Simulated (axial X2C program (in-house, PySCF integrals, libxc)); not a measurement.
Relativistic diatomic calculation, with input and output: SgSe⁻

- system: SgSe⁻, single determinant with Ω = 3/2 (not the lowest found). The distance is the PBE0 minimum at charge −1.
- method: expectation values, HF and Kohn-Sham, two-component X2C with atomic mean-field Coulomb and Gaunt terms, Sg dyall-acv3z, Se dyall-acv3z (cores contracted) (axial X2C program (in-house, PySCF integrals, libxc))

### The input
```
{"zs": [106, 34], "q": -1, "bas": ["dyall-acv3z", "dyall-acv3z"], "r0": 2.35, "levels": ["PBE0", "HF", "PBE", "BP86", "B3LYP"], "nst": 2}
```

The line is the task of a batch: nuclear charges, charge, bases, the levels to run, a first guess of the distance and further settings. This report covers the levels named above. The log is that of the reference distance.

Hardware: 1 thread of Intel Xeon (Granite Rapids), 144 GiB of memory available, shared host.

The run was one of a batch that the task file lists, launched with:
```bash
python <driver script> task.json out
```

### Log
```
two-component X2C + atomic mean field  PBE0
basis functions 349  fitting functions 1646  grid points 5801
iter        total energy     max residual
   1     -43095.479029616     9.07e+00
   2     -43095.800756672     3.12e-03
   3     -43095.800030045     6.00e-03
   4     -43095.800999041     1.05e-03
   5     -43095.801037063     6.06e-04
   6     -43095.801049360     2.45e-04
   7     -43095.801051022     3.25e-05
   8     -43095.801051035     3.47e-06
   9     -43095.801051037     1.76e-06
converged
one-electron -59830.99327652  Coulomb 16705.72373928  exact exchange -179.34162783  xc functional -552.26251901  nuclear repulsion 812.93890373  atomic mean-field constant -51.86627069
```

### Expectation values by level of theory

```csv
quantity,PBE0,HF,PBE,BP86,B3LYP
effective field for an electron dipole moment (GV/cm),7.57,249,22.1,19.8,1.26
field gradient at the first nucleus (a.u.),−9.30,−18.0,−6.64,−6.24,−7.49
field gradient at the second nucleus (a.u.),−1.04,−1.39,−0.946,−0.917,−0.877
"A∥/gI, first nucleus (MHz)",2270,3590,1810,1850,2150
"A∥/gI, second nucleus (MHz)",−5.08,−14.4,6.42,7.23,−3.74
```

Each column comes from one determinant with 3 or more unpaired spinors, which can mix states, in a basis with contracted cores. The levels disagree widely: the effective field runs from 1.26 to 249 GV/cm, A∥/gI at the second nucleus runs from −14.4 to 7.23 MHz and the field gradient at the first nucleus runs from −18.0 to −6.24 a.u. They may not all have settled in the same state, and these values aren't reliable properties of the molecule.

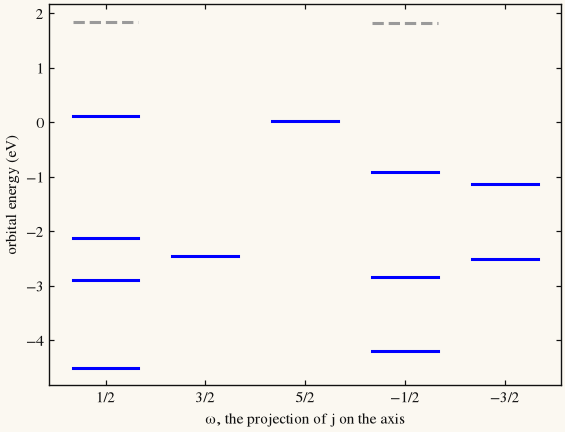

Fig. 1: Orbital energies (PBE0) near the frontier at 2.35 Å, filled (solid) and empty (dashed). The highest filled spinor (1/2; 39 % Sg p, 36 % Sg d) lies at 0.12 eV, the lowest empty one (−1/2; 61 % Sg p, 29 % Sg d) at 1.82 eV. A filled level above zero is held only by the finite basis .

### Summary

- outcome: converged; the levels of theory disagree widely; a filled level lies above zero
- wall time: 24 s
- peak memory: 0.84 GiB

### Remarks

The highest filled level (PBE0, up to 0.12 eV) lies above zero. That is common for anions, where the functional's self-interaction leaves the outer electrons unbound; only the finite basis holds them, so such levels depend on it.
